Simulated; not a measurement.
# Phonon-limited resistivity of TiAlPd in the AlB2 type

Aim: how strongly do electrons couple to phonons in TiAlPd in the AlB2 type, and what resistivity does that give?

Method: DFT PBEsol, scalar-relativistic, plane waves, PAW; PAW set soft_1.

The structure was built from a prototype and need not be the compound's stable phase.

## 1. The structure

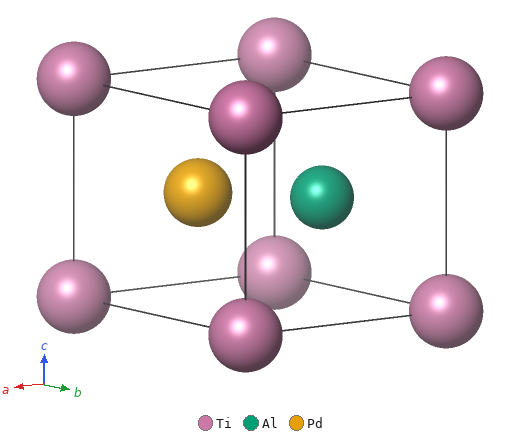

Start, viewed from a free direction; titanium pink, aluminium teal, palladium orange. Some periodic images of atoms are drawn too.

## 2. Rough relaxation

The start is far from rest, so a relaxation with loose thresholds does the first part.

Input file input.yaml:

```yaml
crystal:
  lattice:
    - [3.7765, 0.0, 0.0]
    - [-1.88825, 3.27054, 0.0]
    - [0.0, 0.0, 3.96532]
  atoms:
    - { symbol: Ti, position: [0.0, 0.0, 0.0] }
    - { symbol: Al, position: [0.33333333, 0.66666667, 0.5] }
    - { symbol: Pd, position: [0.66666667, 0.33333333, 0.5] }
kpoints:
  mp_grid: { grid: [6, 6, 6] }
hamiltonian:
  xc: pbesol
  pseudopotentials: { kind: paw, paw: { folder: soft_1 }, xc_functional: pbe }
scf:
  occupations: { method: gaussian, width: 0.1 }
output:
  forces: true
  stress: true
  eigenvalues: true
relax:
  adjacent_minimum: "off"
  f_tol: 0.05
  max_steps: 80
  cell: { stress_tol: 0.5 }
```

Launch:

```sh
> dft run input.yaml --threads 4 --pin off --max-ram 12288MiB --backend cpu --events-out ev --progress --plain --runs-dir out
```

Numbers of over 12 decimals in the logs are rounded to 6 here.

Log:

```text
The last accepted step is kept in <dir> (removed where the run ends without a failure and the disk answers)
Engine: dft, aarch64-unknown-linux-gnu
Pseudopotentials: kind: paw
Pseudopotential: Ti, paw, valence charge 12, recommended cutoff 420 eV (normal), soft_1/Ti.paw
Pseudopotential: Al, paw, valence charge 3, recommended cutoff 420 eV (normal), soft_1/Al.paw
Pseudopotential: Pd, paw, valence charge 18, recommended cutoff 420 eV (normal), soft_1/Pd.paw
Functional definition: PBEsol
  exchange = pbesol_x
  correlation = pbesol_c
Crystal: 3 atoms, lattice volume = 48.976 Å³
Basis set: ecut = 420 eV, 937 PW (Γ), exchange–correlation on 54×54×54 points (8 copies of the dense FFT grid, shifted against one another)
Bands: 21, of which v1, the nominal top of the filled ones, is band 17 counted from 1 (16 counted from 0)
Symmetry: 12 space group operations
Space group: P-6m2 (ITA 187), of the structure as read, at distance tolerance 3.7e-5 Å
k-points: 28 of 216 (time reversal used)
Non-local potential: Ti, projectors of the file, l = 0: 3, l = 1: 2, l = 2: 3, l = 3: 1
Non-local potential: Al, projectors of the file, l = 0: 2, l = 1: 2, l = 2: 1
Non-local potential: Pd, projectors of the file, l = 0: 2, l = 1: 2, l = 2: 2, l = 3: 1
PAW form: soft (Blöchl's): semilocal exchange-correlation on the pseudo side does not see the compensation charge
PAW frozen core: Ti, regenerated for the run's functional, and the local potential with it (the file was generated under x = pbe(κ = 0.804, μ = 0.219515), c = pbe(β = 0.066725))
PAW frozen core: Al, regenerated for the run's functional, and the local potential with it (the file was generated under x = pbe(κ = 0.804, μ = 0.219515), c = pbe(β = 0.066725))
PAW frozen core: Pd, regenerated for the run's functional, and the local potential with it (the file was generated under x = pbe(κ = 0.804, μ = 0.219515), c = pbe(β = 0.066725))
PAW one-centre angular grid: Ti, 590 points (default); XC on 64 Gauss nodes
PAW one-centre angular grid: Al, 110 points (default); XC on 64 Gauss nodes
PAW one-centre angular grid: Pd, 590 points (default); XC on 64 Gauss nodes
Initial density: superposition of atomic densities (chi_scale 0.1, normalization cell, long waves kept (reshape's long-wave potential 0.00 eV rms))
Initial wavefunctions: pseudopotential atomic-orbital guess
Functional: x = pbesol(κ = 0.804, μ = 0.123457), c = pbesol(β = 0.046)
SCF iter   1: F=—  HF=-9916.651950 eV  |F-HF|=—  |Δ(HF+E_count)|=         —  Δρ=4.45e-1  dr2=1.74e2  ethr=3.10e-3  ⟨swp⟩=5.0  Hψ=2443  notcnv=0
preconditioner: auto → Kerker (q_TF=auto, 2.555 Å⁻¹)  [metal: Δε(μ)=0.036 eV  Ē_g=3.830 eV  σ=0.100 eV  W_gap=0.20  n_scr=20 (ndim 8)  ℏωp=21.9 eV  f_vac=0.000  D(μ)=6.96/eV (n_scr^D=96)]
SCF iter   2: F=—  HF=-9907.890363 eV  |F-HF|=—  |Δ(HF+E_count)|=    8.76e0  Δρ=1.90e-1  dr2=3.29e1  ethr=3.10e-3  ⟨swp⟩=3.0  Hψ=1469  notcnv=0  defer=1
SCF iter   3: F=—  HF=-9905.722612 eV  |F-HF|=—  |Δ(HF+E_count)|=    2.17e0  Δρ=7.28e-2  dr2=5.49e0  ethr=3.10e-3  ⟨swp⟩=2.1  Hψ=1145  notcnv=0  defer=1
SCF iter   4: F=—  HF=-9905.206533 eV  |F-HF|=—  |Δ(HF+E_count)|=   5.16e-1  Δρ=2.86e-2  dr2=8.93e-1  ethr=3.10e-3  ⟨swp⟩=2.1  Hψ=913  notcnv=0  defer=2
SCF iter   5: F=—  HF=-9905.104419 eV  |F-HF|=—  |Δ(HF+E_count)|=   1.02e-1  Δρ=1.10e-2  dr2=1.21e-1  ethr=2.71e-3  ⟨swp⟩=2.0  Hψ=772  notcnv=0  defer=2
SCF iter   6: F=—  HF=-9905.088514 eV  |F-HF|=—  |Δ(HF+E_count)|=   1.59e-2  Δρ=2.42e-3  dr2=4.73e-3  ethr=3.67e-4  ⟨swp⟩=1.5  Hψ=774  notcnv=0  defer=3
SCF iter   7: F=—  HF=-9905.087924 eV  |F-HF|=—  |Δ(HF+E_count)|=   5.90e-4  Δρ=3.21e-4  dr2=7.45e-5  ethr=1.43e-5  ⟨swp⟩=1.8  Hψ=662  notcnv=0  defer=3
SCF iter   8: F=—  HF=-9905.087908 eV  |F-HF|=—  |Δ(HF+E_count)|=   1.65e-5  Δρ=8.71e-5  dr2=3.94e-6  ethr=2.26e-7  ⟨swp⟩=2.0  Hψ=801  notcnv=0  defer=3
SCF iter   9: F=—  HF=-9905.087907 eV  |F-HF|=—  |Δ(HF+E_count)|=   1.01e-6  Δρ=4.13e-5  dr2=1.33e-6  ethr=1.19e-8  ⟨swp⟩=2.3  Hψ=946  notcnv=0  defer=3
SCF iter  10: F=-9905.087906 eV  HF=-9905.087906 eV  |F-HF|=3.68e-8  |Δ(HF+E_count)|=   1.75e-7  Δρ=8.74e-6  dr2=5.23e-8  ethr=3.03e-10  ⟨swp⟩=3.8  Hψ=2165  notcnv=0
SCF 1 converged in 10 iterations: F = -9905.087906 eV  dr2 = 5.23e-8
  greatest PAW one-centre occupation: 0.999 electrons in one spin orbital (limit 2), on the Pd atom at site 2 (counted from 0), in its partial waves of l = 0
relax step   1: F+E_penalty+E_count = -9905.08790629 eV  Δ(F+E_penalty+E_count) = +0.000e0 eV  max|allowed force component| = 4.973e-17 eV/Å  Δτ_max = 0.0000 Å  P = +13.114 GPa  Ω = 48.976 Å³  (10 SCF iters, dr2 threshold 1.00e-7 eV, accepted)
Crystal: 3 atoms, lattice volume = 50.519 Å³
Basis set: ecut = 420 eV, 1021 PW (Γ), exchange–correlation on 54×54×54 points (8 copies of the dense FFT grid, shifted against one another)
Initial density: handed on by an earlier stage of this run
Initial wavefunctions: those handed on with the density
iter 1 solved again at ethr=1.38e-4 eV; its pass at ethr=3.10e-3 eV (dr2=4.57e-2 eV) is discarded
SCF iter   1: F=—  HF=-9905.662466 eV  |F-HF|=—  |Δ(HF+E_count)|=         —  Δρ=9.90e-3  dr2=4.58e-2  ethr=1.38e-4  ⟨swp⟩=1.0  Hψ=3666  notcnv=0
preconditioner: auto → Kerker (q_TF=auto, 2.541 Å⁻¹)  [metal: Δε(μ)=0.015 eV  Ē_g=4.942 eV  σ=0.100 eV  W_gap=0.08  n_scr=20 (ndim 8)  ℏωp=21.5 eV  f_vac=0.000  D(μ)=6.43/eV (n_scr^D=82)]
SCF iter   2: F=—  HF=-9905.655512 eV  |F-HF|=—  |Δ(HF+E_count)|=   6.95e-3  Δρ=5.41e-3  dr2=1.24e-2  ethr=1.38e-4  ⟨swp⟩=1.0  Hψ=588  notcnv=0
SCF iter   3: F=—  HF=-9905.653033 eV  |F-HF|=—  |Δ(HF+E_count)|=   2.48e-3  Δρ=1.15e-3  dr2=8.07e-4  ethr=3.75e-5  ⟨swp⟩=2.1  Hψ=793  notcnv=0
SCF iter   4: F=—  HF=-9905.652876 eV  |F-HF|=—  |Δ(HF+E_count)|=   1.57e-4  Δρ=3.20e-4  dr2=6.61e-5  ethr=2.45e-6  ⟨swp⟩=2.0  Hψ=804  notcnv=0
SCF iter   5: F=—  HF=-9905.652816 eV  |F-HF|=—  |Δ(HF+E_count)|=   6.05e-5  Δρ=6.78e-5  dr2=2.40e-6  ethr=2.00e-7  ⟨swp⟩=2.0  Hψ=791  notcnv=0
SCF iter   6: F=-9905.652815 eV  HF=-9905.652815 eV  |F-HF|=5.89e-8  |Δ(HF+E_count)|=   5.43e-7  Δρ=1.91e-5  dr2=1.15e-7  ethr=9.09e-10  ⟨swp⟩=6.1  Hψ=2658  notcnv=0
SCF 2 converged in 6 iterations: F = -9905.652815 eV  dr2 = 1.15e-7
relax step   2: F+E_penalty+E_count = -9905.65281496 eV  Δ(F+E_penalty+E_count) = -5.649e-1 eV  max|allowed force component| = 3.547e-17 eV/Å  Δτ_max = 0.0000 Å  P = +3.594 GPa  Ω = 50.519 Å³  energy of the carried Pulay correction = -3.054e-4 eV  (6 SCF iters, dr2 threshold 3.00e-7 eV, accepted)
Crystal: 3 atoms, lattice volume = 50.191 Å³
[...]
relax step   4: F+E_penalty+E_count = -9906.36719847 eV  Δ(F+E_penalty+E_count) = -3.382e-1 eV  max|allowed force component| = 5.435e-17 eV/Å  Δτ_max = 0.0000 Å  P = -0.528 GPa  Ω = 49.145 Å³  energy of the carried Pulay correction = +5.047e-7 eV  (6 SCF iters, dr2 threshold 3.00e-7 eV, accepted)
relax step   5: F+E_penalty+E_count = -9906.62892244 eV  Δ(F+E_penalty+E_count) = -2.617e-1 eV  max|allowed force component| = 1.715e-17 eV/Å  Δτ_max = 0.0000 Å  P = +0.057 GPa  Ω = 47.700 Å³  energy of the carried Pulay correction = +3.174e-4 eV  (6 SCF iters, dr2 threshold 3.00e-7 eV, accepted)
relax step   6: F+E_penalty+E_count = -9906.79281416 eV  Δ(F+E_penalty+E_count) = -1.639e-1 eV  max|allowed force component| = 2.101e-17 eV/Å  Δτ_max = 0.0000 Å  P = +1.124 GPa  Ω = 46.205 Å³  energy of the carried Pulay correction = +6.548e-4 eV  (7 SCF iters, dr2 threshold 3.00e-7 eV, accepted)
relax step   7: F+E_penalty+E_count = -9906.90701096 eV  Δ(F+E_penalty+E_count) = -1.142e-1 eV  max|allowed force component| = 4.742e-17 eV/Å  Δτ_max = 0.0000 Å  P = +1.754 GPa  Ω = 44.845 Å³  energy of the carried Pulay correction = +9.721e-4 eV  (6 SCF iters, dr2 threshold 3.00e-7 eV, accepted)
relax step   8: F+E_penalty+E_count = -9906.89762224 eV  Δ(F+E_penalty+E_count) = +9.389e-3 eV  max|allowed force component| = 5.860e-17 eV/Å  Δτ_max = 0.0000 Å  P = +2.081 GPa  Ω = 44.489 Å³  energy of the carried Pulay correction = +1.059e-3 eV  (6 SCF iters, dr2 threshold 3.00e-7 eV, rejected (line search))
relax step   9: F+E_penalty+E_count = -9906.91345331 eV  Δ(F+E_penalty+E_count) = -6.442e-3 eV  max|allowed force component| = 3.701e-17 eV/Å  Δτ_max = 0.0000 Å  P = +0.717 GPa  Ω = 44.985 Å³  energy of the carried Pulay correction = +9.422e-4 eV  (7 SCF iters, accepted)
relax step  10: F+E_penalty+E_count = -9906.91391691 eV  Δ(F+E_penalty+E_count) = -4.636e-4 eV  max|allowed force component| = 8.943e-17 eV/Å  Δτ_max = 0.0000 Å  P = -0.106 GPa  Ω = 45.231 Å³  energy of the carried Pulay correction = +8.860e-4 eV  (6 SCF iters, dr2 threshold 3.00e-7 eV, accepted)
relax step  11: F+E_penalty+E_count = -9906.93178788 eV  Δ(F+E_penalty+E_count) = -1.787e-2 eV  max|allowed force component| = 8.789e-17 eV/Å  Δτ_max = 0.0000 Å  P = +0.662 GPa  Ω = 45.231 Å³  stress off target by 1.04e0 GPa  SCF on the basis re-selected at this cell (its energy is not comparable with the rows above)  (6 SCF iters)
relax step  12: F+E_penalty+E_count = -9906.93263507 eV  Δ(F+E_penalty+E_count) = -8.472e-4 eV  max|allowed force component| = 3.778e-17 eV/Å  Δτ_max = 0.0000 Å  P = +0.048 GPa  Ω = 45.390 Å³  energy of the carried Pulay correction = -3.439e-5 eV  (6 SCF iters, dr2 threshold 3.00e-7 eV, accepted)
iter 1 solved again at ethr=2.19e-8 eV; its pass at ethr=3.10e-3 eV (dr2=7.22e-6 eV) is discarded
SCF iter   1: F=—  HF=-9906.932679 eV  |F-HF|=—  |Δ(HF+E_count)|=         —  Δρ=4.00e-5  dr2=1.67e-8  ethr=2.19e-8  ⟨swp⟩=3.0  Hψ=3859  notcnv=0
preconditioner: auto → none  [metal: Δε(μ)=0.064 eV  Ē_g=5.284 eV  σ=0.100 eV  W_gap=0.35  n_scr=8 (ndim 8)  ℏωp=22.7 eV  f_vac=0.000  D(μ)=3.00/eV (n_scr^D=32)]
SCF iter   2: F=—  HF=-9906.932676 eV  |F-HF|=—  |Δ(HF+E_count)|=   2.98e-6  Δρ=2.00e-5  dr2=4.28e-9  ethr=5.06e-11  ⟨swp⟩=2.2  Hψ=909  notcnv=0
iter 3 did not close the SCF: its close was put off for the readings that it lacked (scf_convergence_deferred on its scf_iter line)
SCF iter   3: F=-9906.932676 eV  HF=-9906.932676 eV  |F-HF|=3.86e-10  |Δ(HF+E_count)|=   1.33e-8  Δρ=1.59e-6  dr2=4.67e-10  ethr=1.30e-11  ⟨swp⟩=1.2  Hψ=632  notcnv=0
iter 4 did not close the SCF: its close was put off for the readings that it lacked (scf_convergence_deferred on its scf_iter line)
SCF iter   4: F=-9906.932676 eV  HF=-9906.932676 eV  |F-HF|=7.28e-12  |Δ(HF+E_count)|=  1.46e-10  Δρ=2.16e-7  dr2=1.70e-11  ethr=1.42e-12  ⟨swp⟩=2.1  Hψ=822  notcnv=0
iter 5 did not close the SCF: its close was put off for the readings that it lacked (scf_convergence_deferred on its scf_iter line)
SCF iter   5: F=-9906.932676 eV  HF=-9906.932676 eV  |F-HF|=3.64e-12  |Δ(HF+E_count)|=  3.64e-12  Δρ=1.17e-7  dr2=4.83e-12  ethr=1.00e-12  ⟨swp⟩=1.0  Hψ=588  notcnv=0
iter 6 did not close the SCF: its close was put off for the readings that it lacked (scf_convergence_deferred on its scf_iter line)
SCF iter   6: F=-9906.932676 eV  HF=-9906.932676 eV  |F-HF|=1.82e-12  |Δ(HF+E_count)|=  1.82e-12  Δρ=1.95e-8  dr2=1.39e-13  ethr=1.00e-12  ⟨swp⟩=1.0  Hψ=588  notcnv=0
SCF iter   7: F=-9906.932676 eV  HF=-9906.932676 eV  |F-HF|=3.64e-12  |Δ(HF+E_count)|=  1.82e-12  Δρ=7.38e-9  dr2=1.82e-14  ethr=1.00e-12  ⟨swp⟩=1.0  Hψ=1288  notcnv=0
SCF 13 converged in 7 iterations: F = -9906.932676 eV  dr2 = 1.82e-14
relax step  13: F+E_penalty+E_count = -9906.93267604 eV  Δ(F+E_penalty+E_count) = -4.097e-5 eV  max|allowed force component| = 3.315e-17 eV/Å  Δτ_max = 0.0000 Å  P = +0.047 GPa  Ω = 45.390 Å³  stress off target by 8.00e-2 GPa  SCF on the basis re-selected at this cell (its energy is not comparable with the rows above)  (7 SCF iters)
basis re-selected at this cell: Δ(F+E_penalty+E_count) = -4.097e-5 eV, ΔP = -0.001 GPa vs the last step (what re-selecting the basis moved, of the pressure what is left beyond the Pulay correction that the steps carried, after the strain that the cell walked since its last selection, with what the two solves' SCF thresholds leave and, on support functions, any second-order correction that the steps lacked; it is no m [...]
SCF converged after 7 iterations
Free energy (F): -9906.932676 eV
Harris-Foulkes:  -9906.932676 eV  (|F-HF|=3.64e-12)
Internal energy: -9906.917662 eV  (E = F + TS)
E sigma→0 (E₀):  -9906.925169 eV
Entropy (-TS):   -0.015014 eV (-5.005 meV/atom)
Fermi energy:    14.480773 eV
--- Per-component energies (eV) ---
  E_band       = -366.599482
  E_kinetic    = 752.735931
  E_local      = -3538.347158  (includes V_loc(G=0)·N_el)
  E_nonlocal   = 442.770817
  E_hartree    = 1464.511336
  E_xc         = -292.352571
  E_vxc        = -351.703537  (∫ρ·V_xc dr)
  E_paw        = -5217.764581  (= ΣΔE_a)
  E_vpaw       = -601.078347  (= ΣTr[D̂ρ^β])
  E_aug_tail   = 0.000143  (compensation charges beyond the density's cutoff)
  E_ewald      = -3518.932627
  E_core_change = 0.461049  (= ΣΔE_core)
  E_smearing   = -0.015014  (= −TS)
  E_closure    = 0.000000  (closes the sum)
  Σ components = -9906.932676   (vs F -9906.932676, Δ=0.00e0)
--- Forces (eV/Å), atoms counted from 1 ---
  atom   1  Ti     0.00000000    -0.00000000     0.00000000
  atom   2  Al    -0.00000000     0.00000000    -0.00000000
  atom   3  Pd     0.00000000     0.00000000    -0.00000000
  max |Σ_I F_I| component: 2.20e-17 eV/Å
--- Stress (GPa, compression-positive) ---
        0.080046      -0.000000       0.000000
       -0.000000       0.080046       0.000000
        0.000000       0.000000      -0.018418
  P = ⅓ Tr σ = 0.0472 GPa (0.472 kbar)
--- Band table (eV; the first three rows and the last of 28) ---
  k-point 0: bands = [... 13 lower, 12.0678, 13.3874, 13.3874, 13.6042, 16.8590, 16.8590, 17.7504, 18.5021]
  k-point 1: bands = [... 13 lower, 11.3198, 14.1010, 14.1010, 14.2099, 16.0625, 16.0625, 17.9400, 19.7409]
  k-point 2: bands = [... 13 lower, 10.9852, 14.8474, 14.9158, 14.9158, 15.5095, 15.5095, 17.9644, 19.4769]
  k-point 27: bands = [... 13 lower, 11.8319, 13.2177, 14.3296, 14.4167, 14.6258, 16.5595, 16.8352, 17.4923]
--- Relaxed structure (11 steps of the walk, 10 accepted, 2 SCFs on fresh bases) ---
  F+E_penalty+E_count = -9906.93267604 eV   max|allowed force component| = 3.315e-17 eV/Å   (the final SCF, on the basis selected at the relaxed cell)
  cell:  # Å, volume = 45.3895 Å³
    - [4.339853, 3.127255447899173e-17, 1.0415669520249566e-17]
    - [-2.169927, 3.758423, -5.20783476012478e-18]
    - [1.0936447461276654e-17, 0, 2.782756]
  atoms:
    - { symbol: Ti, position: [0, 0, 0] }
    - { symbol: Al, position: [0.333333, 0.666667, 0.500000] }
    - { symbol: Pd, position: [0.666667, 0.333333, 0.500000] }
```

Run time: 14 s. Hardware: 4 threads of Arm Neoverse V1, shared host; peak memory 0.38 GiB; 51 s of CPU time.

The steps of the relaxation:

```csv
step,energy less that of the first step (eV),largest force component (eV/Å),pressure (GPa),volume (Å³)
1,0.0000,0.0000,13.11,48.98
2,-0.5649,0.0000,3.59,50.52
3,-0.9411,0.0000,0.48,50.19
4,-1.2793,0.0000,-0.53,49.14
5,-1.5410,0.0000,0.06,47.70
6,-1.7049,0.0000,1.12,46.21
7,-1.8191,0.0000,1.75,44.84
8,-1.8097,0.0000,2.08,44.49
9,-1.8255,0.0000,0.72,44.98
10,-1.8260,0.0000,-0.11,45.23
11*,-1.8439,0.0000,0.66,45.23
12,-1.8447,0.0000,0.05,45.39
13*,-1.8448,0.0000,0.05,45.39
```

Relaxation steps marked * repeat the geometry before them on a plane-wave basis chosen anew for their cell, so energy and pressure can jump there. Relaxation step 8 was tried and not accepted.

The run keeps the 12 symmetry operations that it works with, so distortions that break them were not tested.

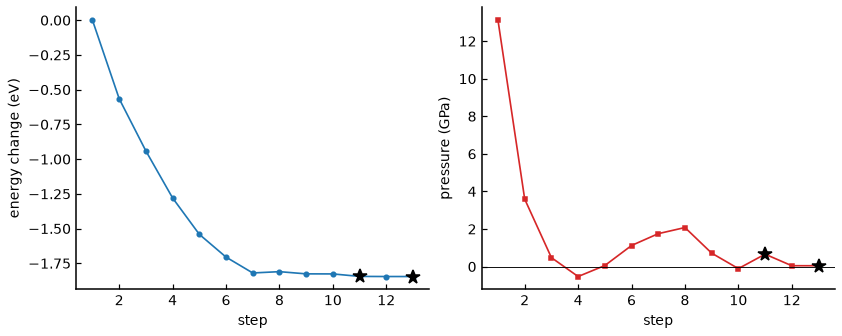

Energy and pressure along the relaxation. Stars mark steps on a basis chosen anew.

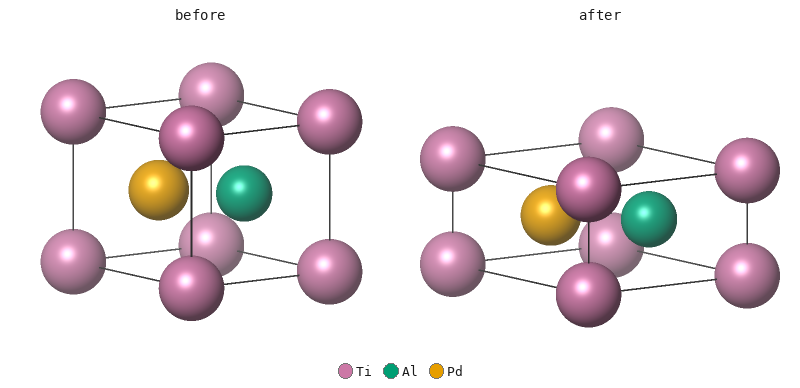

Before and after, at one scale.

```
     cell as run  before  after   change
           a (Å)   3.776  4.340  +14.9 %
           b (Å)   3.776  4.340  +14.9 %
           c (Å)   3.965  2.783  -29.8 %
volume (Å³/atom)   16.33  15.13   -7.3 %
```

The relaxed structure:

```xyz
3
Lattice="4.3399 0.0000 0.0000 -2.1699 3.7584 0.0000 0.0000 0.0000 2.7828" Properties=species:S:1:pos:R:3 pbc="T T T"
Ti    0.0000    0.0000    0.0000
Al    0.0000    2.5056    1.3914
Pd    2.1699    1.2528    1.3914
```

Numbers from this step:

```yaml
pressure: 0.04722 GPa
volume_per_atom: 15.13 Å³/atom
metallic_on_mesh: yes
gap_on_the_k_mesh: 0 eV
```

The largest force is now zero by symmetry and the largest stress component 0.080 GPa.

## 3. Relaxation

The structure is brought to rest under this functional.

input.yaml, the sections that differ from step 2:

```yaml
crystal:
  lattice:
    - [4.3398534082, 0.0, 0.0]
    - [-2.1699267041, 3.7584233002, 0.0]
    - [0.0, 0.0, 2.7827556591]
  atoms:
    - { symbol: Ti, position: [0.0, 0.0, 0.0] }
    - { symbol: Al, position: [0.3333333333, 0.6666666667, 0.5] }
    - { symbol: Pd, position: [0.6666666667, 0.3333333333, 0.5] }
kpoints:
  mp_grid: { grid: [9, 9, 10] }
relax:
  adjacent_minimum: "off"
  f_tol: 0.005
  max_steps: 80
  cell: { stress_tol: 0.05 }
# hamiltonian, scf, output: as in step 2
```

Log:

```text
[the first part of the log is left out]
  E_paw        = -5217.759931  (= ΣΔE_a)
  E_vpaw       = -601.069217  (= ΣTr[D̂ρ^β])
  E_aug_tail   = 0.000142  (compensation charges beyond the density's cutoff)
  E_ewald      = -3518.195047
  E_core_change = 0.461049  (= ΣΔE_core)
  E_smearing   = -0.014152  (= −TS)
  E_closure    = -0.000000  (closes the sum)
  Σ components = -9906.965785   (vs F -9906.965785, Δ=0.00e0)
[...]
--- Stress (GPa, compression-positive) ---
        0.031075       0.000000       0.000000
        0.000000       0.031075       0.000000
        0.000000       0.000000       0.006148
  P = ⅓ Tr σ = 0.0228 GPa (0.228 kbar)
--- Band table (eV; the first three rows and the last of 72) ---
[...]
--- Relaxed structure (2 steps of the walk, 2 accepted, 1 SCFs on fresh bases) ---
[...]
cell:  # Å, volume = 45.3843 Å³
    - [4.344666, -1.7811575677258311e-19, 1.870105781737361e-19]
    - [-2.172333, 3.762591, 0]
    - [1.199129776460553e-19, 0, 2.776275]
  atoms:
    - { symbol: Ti, position: [0, 0, 0] }
    - { symbol: Al, position: [0.333333, 0.666667, 0.5] }
    - { symbol: Pd, position: [0.666667, 0.333333, 0.5] }
```

Run time: 8.4 s. Hardware: 4 threads; peak memory 0.43 GiB.

Step by step:

```
step  energy less that of the first step (eV)  largest force component (eV/Å)  pressure (GPa)  volume (Å³)
   1                                   0.0000                          0.0000            0.08        45.39
   2                                  -0.0002                          0.0000            0.02        45.38
   3                                  -0.0002                          0.0000            0.02        45.38
```

The log counts 1 steps on a newly chosen plane-wave basis, not all of them marked here; energy and pressure can jump at such steps.

| conventional cell, symmetrised | before | after | change |
| --- | --- | --- | --- |
| a (Å) | 4.340 | 4.345 | +0.1 % |
| b (Å) | 4.340 | 4.345 | +0.1 % |
| c (Å) | 2.783 | 2.776 | -0.2 % |
| volume (Å³/atom) | 15.13 | 15.13 | -0.0 % |

Final coordinates:

```xyz
3
Lattice="4.3447 0.0000 0.0000 -2.1723 3.7626 0.0000 0.0000 0.0000 2.7763" Properties=species:S:1:pos:R:3 pbc="T T T"
Ti    0.0000    0.0000    0.0000
Al    0.0000    2.5084    1.3881
Pd    2.1723    1.2542    1.3881
```

Numbers from this step:

| Item | Value |
| --- | --- |
| pressure | 0.02277 GPa |

The largest force is now zero by symmetry and the largest stress component 0.031 GPa.

[end of part 1 of 3]

[Logs are printed without paths, hosts, clocks, repeated set-up lines and the standing remarks that a program may print on its own settings, such as how far it seeks lower states.]

[Hosts, paths, dates, database ids (printed as entryN), source tags and the programs' standing remarks are cut or masked in the printed files.]
